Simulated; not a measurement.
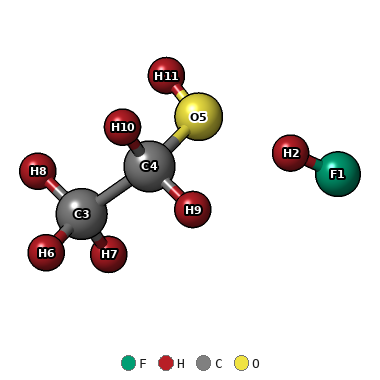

The system is the pair FH···C₂H₆O; the picture shows the reference structure. 
- The turn is about an axis along (0.75, 0.63, 0.22) in the frame of the relaxed pair, normal to the line between the partners.
- First axis: distance O5···H2. Second axis: turn of F1, H2 about O5.
- The grid has 15 × 15 points.
- Points are written as (first, second).
- Energies are in kJ/mol, from the two partners far apart, frozen as in the relaxed pair, each in its own basis (no counterpoise correction).
- Level of theory: RHF/def2-SVPD.

Its coordinates:

```yaml
atoms:
  - { symbol: F, position_ang: [0.1422, 0.8057, -3.0434] }
  - { symbol: H, position_ang: [-0.1402, 0.8206, -2.1737] }
  - { symbol: C, position_ang: [0.1737, -1.0380, 0.8780] }
  - { symbol: C, position_ang: [0.2434, 0.4424, 0.5543] }
  - { symbol: O, position_ang: [-0.6270, 0.8090, -0.4933] }
  - { symbol: H, position_ang: [0.8786, -1.2815, 1.6743] }
  - { symbol: H, position_ang: [0.4202, -1.6375, 0.0018] }
  - { symbol: H, position_ang: [-0.8249, -1.3210, 1.2187] }
  - { symbol: H, position_ang: [1.2408, 0.7141, 0.2168] }
  - { symbol: H, position_ang: [0.0218, 1.0434, 1.4384] }
  - { symbol: H, position_ang: [-1.5285, 0.6426, -0.2721] }
```

Range: distance O5···H2 from 1.470 to 2.870 Å; turn of F1, H2 about O5 from −90.0 to 90.0°.

Q: What landscape does the calculation give?

A: The lowest grid point is at (1.712 Å, 0.0°), −39 kJ/mol from the two partners far apart, frozen as in the relaxed pair, each in its own basis (no counterpoise correction). It is the only kind of minimum in the scanned range. The highest grid point, (1.470 Å, −90.0°), lies 3223 kJ/mol above the lowest. Round the minimum the two coordinates are nearly uncoupled.

```
turn of F1, H2 about O5 ↓, distance O5···H2 →  1.470  1.504  1.561  1.632  1.712  1.801  1.897  2.000  2.109  2.224  2.344  2.468  2.598  2.732  2.870
                                         90.0     17     11      4     −3     −8    −11    −13    −14    −14    −13    −12    −11    −10     −9     −8
                                         77.1      5      0     −6    −12    −16    −18    −19    −19    −19    −17    −16    −14    −13    −11    −10
                                         64.3     −5     −9    −14    −19    −22    −24    −24    −24    −23    −21    −19    −17    −15    −13    −12
                                         51.4    −12    −16    −21    −25    −28    −29    −29    −28    −26    −24    −22    −19    −17    −15    −13
                                         38.6    −18    −22    −26    −30    −32    −33    −32    −31    −29    −26    −24    −21    −19    −17    −15
                                         25.7    −23    −26    −31    −34    −36    −36    −35    −33    −31    −28    −26    −23    −20    −18    −16
                                         12.9    −26    −29    −33    −37    −38    −38    −37    −35    −32    −30    −27    −24    −21    −19    −16
                                          0.0    −28    −31    −35    −38    −39    −39    −38    −35    −33    −30    −27    −24    −21    −19    −16
                                        −12.9    −26    −30    −34    −36    −38    −38    −37    −34    −32    −29    −26    −23    −20    −18    −16
                                        −25.7    −21    −24    −28    −32    −34    −34    −33    −32    −29    −27    −24    −21    −19    −16    −14
                                        −38.6     −4     −8    −14    −19    −22    −24    −25    −24    −23    −21    −19    −17    −15    −14    −12
                                        −51.4     50     43     33     23     15      8      3     −1     −4     −6     −7     −7     −7     −7     −7
                                        −64.3    265    250    227    202    176    152    128    107     88     71     56     43     32     23     16
                                        −77.1   1129   1098   1044    977    901    818    729    639    550    464    384    312    246    189    141
                                        −90.0   3184   3162   3118   3048   2942   2789   2586   2340   2067   1786   1512   1256   1014    790    586
```

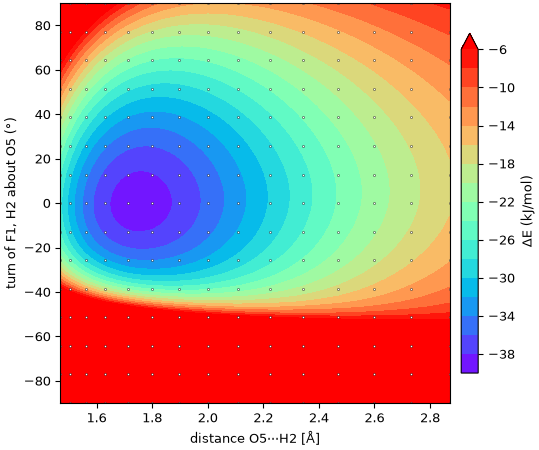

Drawn: filled contours, dots at the grid points, one colour for all values above the top of the scale. Between grid points the surface is interpolated.

Each point was launched as `dft run input.yaml --threads 1 --pin off --max-ram 2560MiB --backend cpu --events-out ev --progress --plain --runs-dir out`. The whole map (225 points run) took 9.8 min on 1 thread of Intel(R) Xeon(R) 6975P-C (Granite Rapids), on a shared host.
